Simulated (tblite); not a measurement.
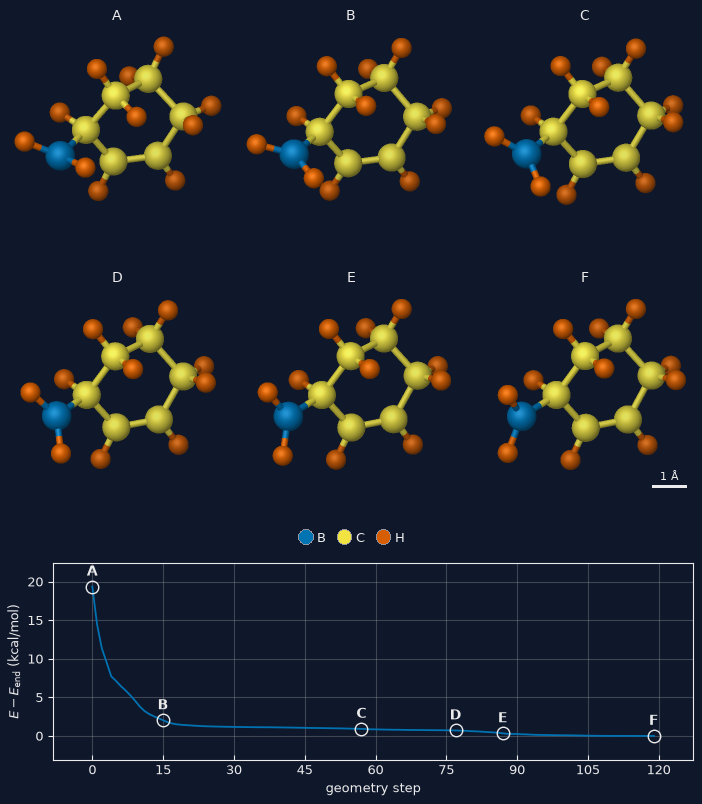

Frames of a relaxation of C₆H₁₁B, marked on the history of the run. Style: ball-and-stick. Shown at a tilt.

Theory: GFN2-xTB geometry optimisation, gas phase in tblite 0.8.0. 

Q: Describe the path.

A: The largest move after the best rigid fit is that of an H atom, 1.85 Å. Largest moves by element: H 1.85 Å, C 0.29 Å, B 0.20 Å. Near-neighbour distances that change, for instance: B–C 1.619 → 1.573 Å, C–H 1.136 → 1.092 Å, B–H 1.207 → 1.169 Å, C–C 1.468 → 1.503 Å. Among the angles between lasting bonds that change: B–C–C 104.0° → 115.5°, C–C–H 114.8° → 105.7°, H–C–H 115.1° → 106.9°. Over 119 geometry steps the energy falls by 19.4 kcal/mol. Cost: 0.72 s on 1 thread of Arm Neoverse V1, on a shared host. From step 0 to 15: an H atom moves most (0.39 Å), energy −17.3 kcal/mol. From step 15 to 57: an H atom moves most (0.41 Å), energy −1.11 kcal/mol. From step 57 to 77: an H atom moves most (0.41 Å), energy −0.20 kcal/mol. From step 77 to 87: an H atom moves most (0.46 Å), energy −0.37 kcal/mol. From step 87 to 119: an H atom moves most (0.37 Å), energy −0.34 kcal/mol.
